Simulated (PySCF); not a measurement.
Atomic calculation, with input and output: Cr³⁺

System: Cr³⁺, configuration 1s2 2s2 2p6 3s2 3p6 3d3, multiplicity 4.
Method: unrestricted PBE0, x2c-QZVPPall, spin-free X2C-1e, Gaussian nucleus (PySCF).

**Input**
```python
from pyscf import gto, scf, dft, mp, cc
import basis_set_exchange as bse
mol = gto.M(atom="Cr 0 0 0", charge=3, spin=3, symmetry="D2h",
            basis=gto.basis.parse(bse.get_basis("x2c-QZVPPall", elements=["Cr"], fmt="nwchem")),
            nucmod="G")
mf = dft.UKS(mol, xc="PBE0").sfx2c1e()
mf.irrep_nelec = {'Ag': (3, 3), 'B1g': (1, 0), 'B2g': (1, 0), 'B3g': (1, 0), 'B1u': (2, 2), 'B2u': (2, 2), 'B3u': (2, 2)}
mf.kernel()
```

The script is an equivalent of what the driver set up; the driver started from orbitals of its own, so the log can be shorter than this script's would be, and it computed the properties (radii, ⟨L²⟩, response) afterwards. It held the occupations shell by shell, which the script's counts by irreducible representation don't always enforce.

Hardware: 1 CPU thread, shared host.

**Output (extracts)**
```
damping factor = 0
level_shift factor = 0
DIIS = <class 'pyscf.scf.diis.CDIIS'>
diis_start_cycle = 1
diis_space = 10
diis_damp = 0
SCF conv_tol = 1e-09
SCF conv_tol_grad = None
number electrons alpha = 12  beta = 9
XC functionals = PBE0
    C. Adamo and V. Barone.,  J. Chem. Phys. 110, 6158 (1999)
    M. Ernzerhof and G. E. Scuseria.,  J. Chem. Phys. 110, 5029 (1999)
cycle= 1 E= -1048.56867429631  delta_E= -0.00707  |g|= 0.0124  |ddm|= 0.0846
cycle= 2 E= -1048.56869031709  delta_E= -1.6e-05  |g|= 0.00182  |ddm|= 0.00373
cycle= 3 E= -1048.56869064069  delta_E= -3.24e-07  |g|= 0.00077  |ddm|= 0.00147
cycle= 4 E= -1048.56869072915  delta_E= -8.85e-08  |g|= 7.02e-05  |ddm|= 0.000474
cycle= 5 E= -1048.56869073011  delta_E= -9.65e-10  |g|= 4.33e-06  |ddm|= 5.44e-05
converged SCF energy = -1048.56869073011  <S^2> = 3.7507796  2S+1 = 4.0003898
```

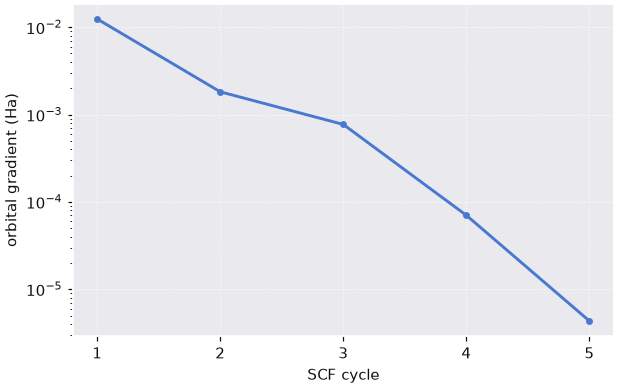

Convergence: orbital gradient against the SCF cycle. The residual falls at every step. It goes from 0.012 to 4.3×10⁻⁶ in 5 steps.

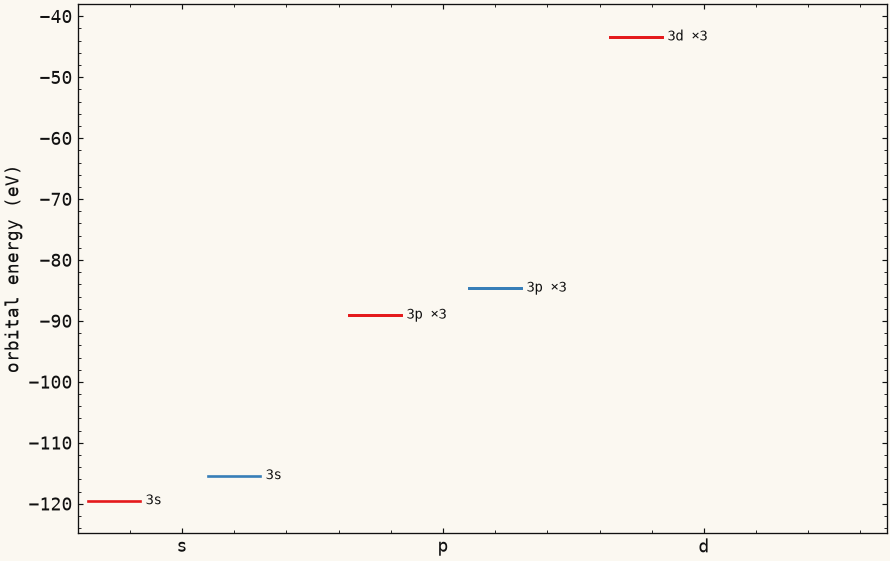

Orbital energies of the mean field, from the top down to −119.5 eV, by angular momentum, α spin at the left of each column and β at the right; ×n counts the orbitals under one label. The highest filled orbital is 3d α at −43.3 eV, the lowest empty one d α at −36.9 eV.

**Results in brief**

```
      quantity                    value
       outcome                converged
  total energy       −1048.5687 hartree
          ⟨S²⟩                    3.751
          ⟨L²⟩                    12.01
SCF iterations                        5
      CPU time  2.3 s (integrals apart)
```
